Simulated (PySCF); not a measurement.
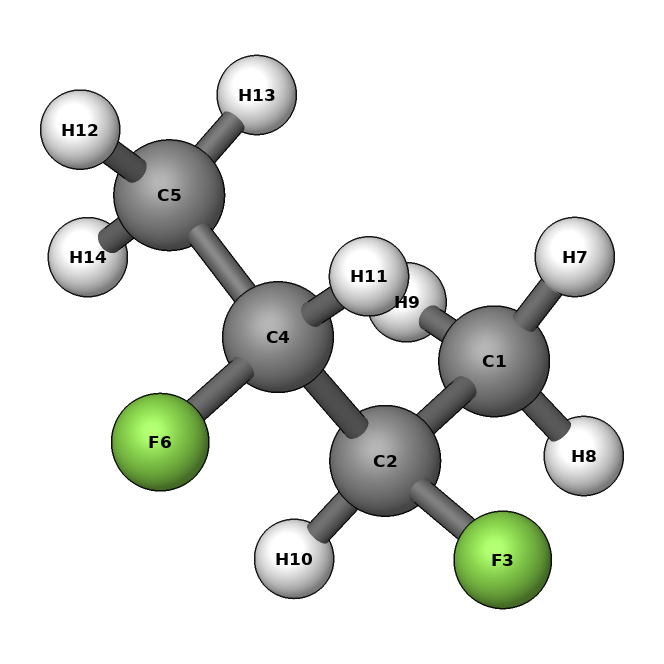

Geometry: an end point of a reaction path computed with GFN2-xTB. Method: GIAO PBE0/pcSseg-1 NMR shielding, non-relativistic, gas phase (PySCF 2.14.0). Principal shieldings σ11 ≤ σ22 ≤ σ33, span Ω = σ33 − σ11, skew κ = 3(σiso − σ22)/Ω.

> Which C atom has the most anisotropic shielding?

C2, C4, with a span of 74 ppm.

Give the shielding tensors of the C atoms.

```tsv
atom	σ11	σ22	σ33	σiso	Ω	κ
C1, C5	149.1	169.9	183.8	167.6	34.7	−0.20
C2, C4	59.6	75.9	133.8	89.8	74.2	0.56
```

Shieldings and span in ppm.

Run time: the PBE0/pcSseg-1 NMR shielding run behind this (14 atoms in its input) took 54 s of wall time on one thread (processor not recorded).
